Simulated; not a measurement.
# Neighbours in CdCl₂, shell by shell

CdCl₂ (space group P4₂/nmc, No. 137), with a = 4.353 Å and c = 7.297 Å. This is the relaxed structure, by LDA.

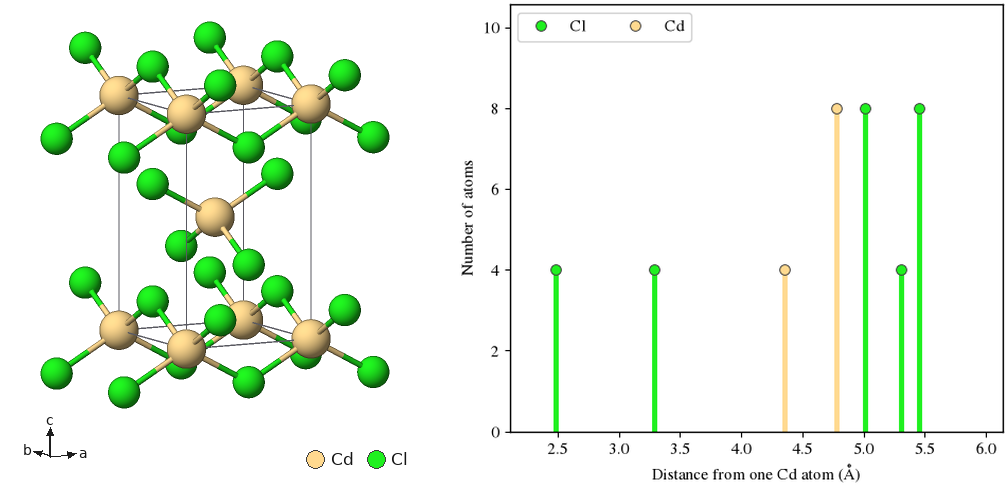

Counting outward from one Cd, the atoms come in shells: 4 Cl at 2.48 Å, 4 Cl at 3.29 Å, 4 Cd at 4.35 Å and 8 Cd at 4.77 Å. These are the distances at which a pair distribution function of the crystal peaks. The nearest other Cd atoms lie 4.35 Å away, 1.76 times as far as the first shell.

| distance (Å) | element | atoms |
| --- | --- | --- |
| 2.480 | Cl | 4 |
| 3.285 | Cl | 4 |
| 4.353 | Cd | 4 |
| 4.774 | Cd | 8 |
| 5.010 | Cl | 8 |
| 5.304 | Cl | 4 |
| 5.454 | Cl | 8 |

The structure was constructed for the calculation and doesn't come from an experiment.

Cost of the run (cell relaxation, LDA, CdCl2, 6 atoms, k-mesh 6×6×4, cutoff 420 eV): 6.9 s of wall time on 4 threads of Intel Xeon Platinum 8488C (Sapphire Rapids), shared host.
